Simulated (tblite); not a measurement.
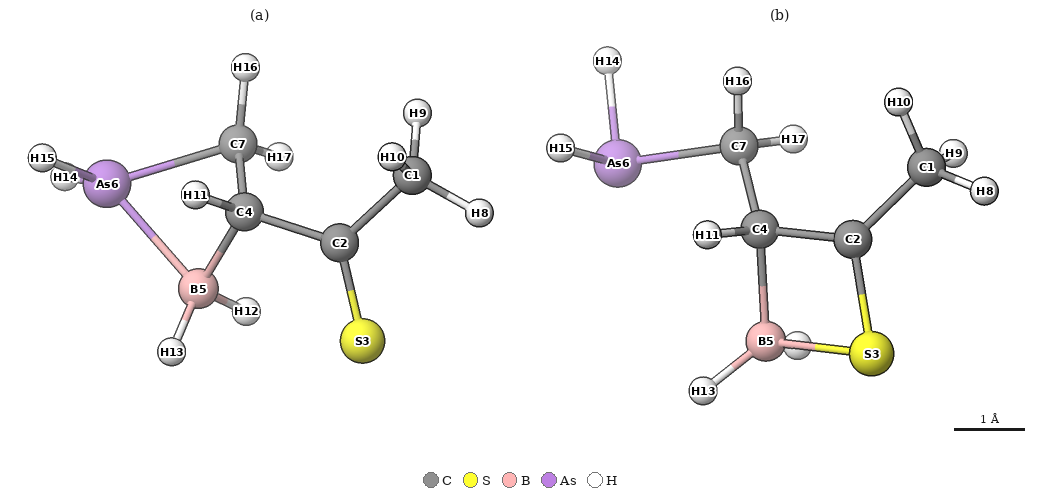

The structure of C4H10AsBS before (left) and after (right) a relaxation, at one scale.

Style: ball-and-stick. Shown at a tilt.

Level of theory: GFN2-xTB geometry optimisation, gas phase in tblite. 

What changed between the two?

The largest move after the best rigid fit is that of H14, 1.79 Å. By element the largest moves are H 1.79 Å, B 1.09 Å, As 0.62 Å, S 0.44 Å, C 0.36 Å. Some distances before and after: B5–As6 2.025 → 3.559 Å, S3–B5 2.786 → 1.979 Å, B5–C7 2.157 → 2.848 Å, C4–As6 2.402 → 2.888 Å. New bonds form: S3–B5 (2.79 → 1.98 Å). Bonds break: B5–As6 (2.03 → 3.56 Å). Bond angles that change, for instance: B5–C4–C7 88.2° → 125.1°, H14–As6–H15 117.4° → 88.5°, C4–C7–As6 86.4° → 110.2°. Among other motions, torsion angles change about C1–C2 by about 30°. After 134 geometry steps the energy has fallen by 355.8 kJ/mol. The run took 1.1 s on 1 thread of Arm Neoverse V1, on a shared host.
